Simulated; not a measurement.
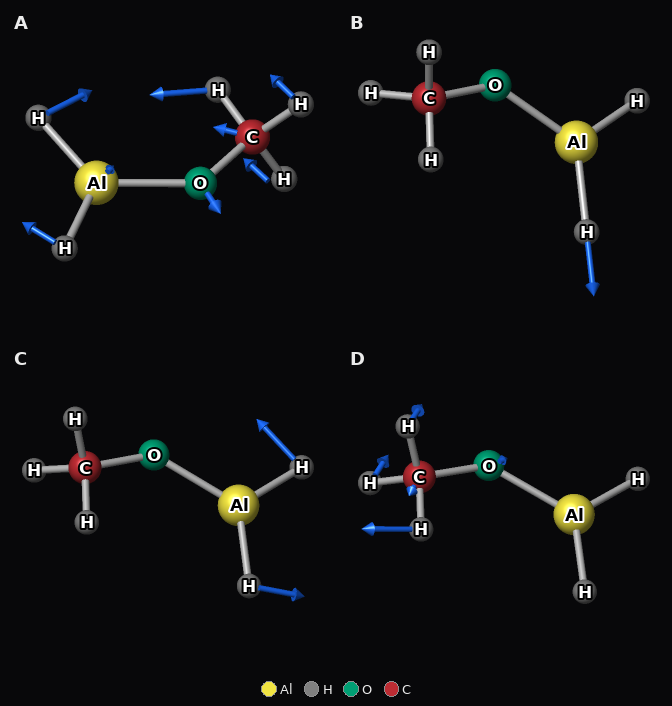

4 normal modes of one molecule or complex, as arrows. Harmonic vibrations computed with RKS PBE0-D4/def2-TZVP at a stationary point of the same level.

> Match the panels to the wavenumbers 151 cm⁻¹, 551 cm⁻¹, 1177 cm⁻¹, 1926 cm⁻¹.

A: 151 cm⁻¹
B: 1926 cm⁻¹, Al–H stretching
C: 551 cm⁻¹, H–Al–O bending
D: 1177 cm⁻¹

Cost: the PBE0-D4/def2-TZVP vibrational analysis behind this (8 atoms in its input) took 43 s of wall time on 2 threads of Intel Xeon 6975P-C. The host was shared, so the time is rough. The program was a development build.
